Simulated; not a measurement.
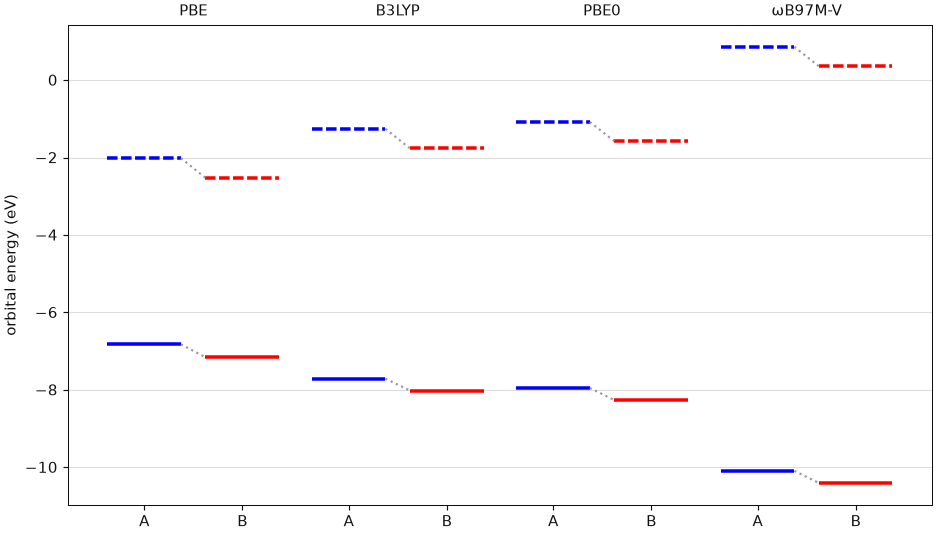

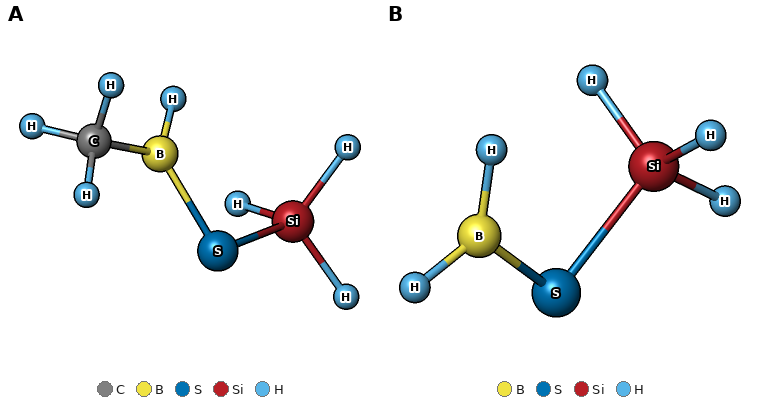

One change: A, CH₇BSSi (SMILES CBS[SiH3]), becomes B, BSiH₅S (SMILES BS[SiH3]). CH₃ on B is replaced by H. HOMO (solid) and LUMO (dashed) computed in def2-TZVPP at PBE0-D4/def2-TZVP geometries, both minima by their frequencies, gas phase. Empty levels above zero depend strongly on the basis.

**What does the change do to HOMO and LUMO?**

PBE: the HOMO falls by 0.34 eV, the LUMO falls by 0.51 eV, and the separation goes from 4.81 to 4.63 eV. B3LYP: the HOMO falls by 0.31 eV, the LUMO falls by 0.51 eV, and the separation goes from 6.45 to 6.26 eV. PBE0: the HOMO falls by 0.31 eV, the LUMO falls by 0.50 eV, and the separation goes from 6.87 to 6.69 eV. ωB97M-V: the HOMO falls by 0.31 eV, the LUMO falls by 0.50 eV, and the separation goes from 10.95 to 10.76 eV.

**Do the functionals agree on the effect?**

They agree on the direction for both levels; the HOMO shift lies between −0.34 and −0.31 eV and the LUMO shift between −0.51 and −0.50 eV, while the separations themselves differ by up to 6.1 eV between functionals.

Known limits of this run: one conformer of each flexible molecule.
